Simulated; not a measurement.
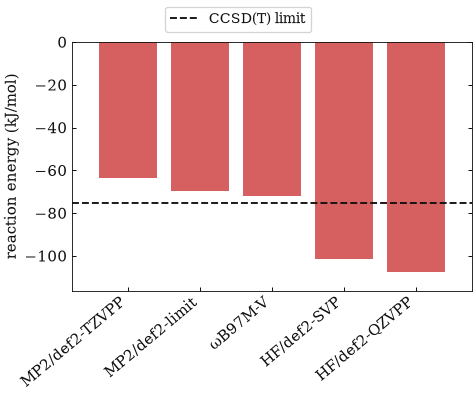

Electronic reaction energy of CH₃BrZn ([CH3][Zn][Br]) + HF (F) → ZnBrF ([F][Zn][Br]) + CH₄ (C) (SMILES in brackets) at several levels (functionals in def2-TZVPP unless a basis is named), isolated molecules at PBE0-D4 triple-zeta geometries, minima by their frequencies, no zero-point or thermal terms. The line is frozen-core CCSD(T) at the basis limit (MP2 extrapolated from triple and quadruple zeta, plus CCSD(T) less MP2 in a smaller set). Choice of cores on heavy atoms: Zn/Cu 3s3p. The distance of MP2/def2-TZVPP and HF/def2-SVP to the limit includes basis error. The limit lies 6.1 kJ/mol from CCSD(T)/def2-TZVPP, so the line itself is uncertain by a part of that.

### What do zero-point energy and temperature add?

Zero-point change 4.5 kJ/mol; at 298.15 K and 1 bar the CCSD(T) limit plus thermal terms gives an enthalpy of reaction of −71.7 and a free energy of −69.4 kJ/mol (harmonic PBE0-D4 modes, ideal gas).

### What range do the values span, the line included?

From −107.6 kJ/mol (HF/def2-QZVPP) to −63.7 kJ/mol (MP2/def2-TZVPP).

Note: no scalar relativity up to krypton; outer-core shells are correlated without core-valence functions, which makes the correlated values less sure.
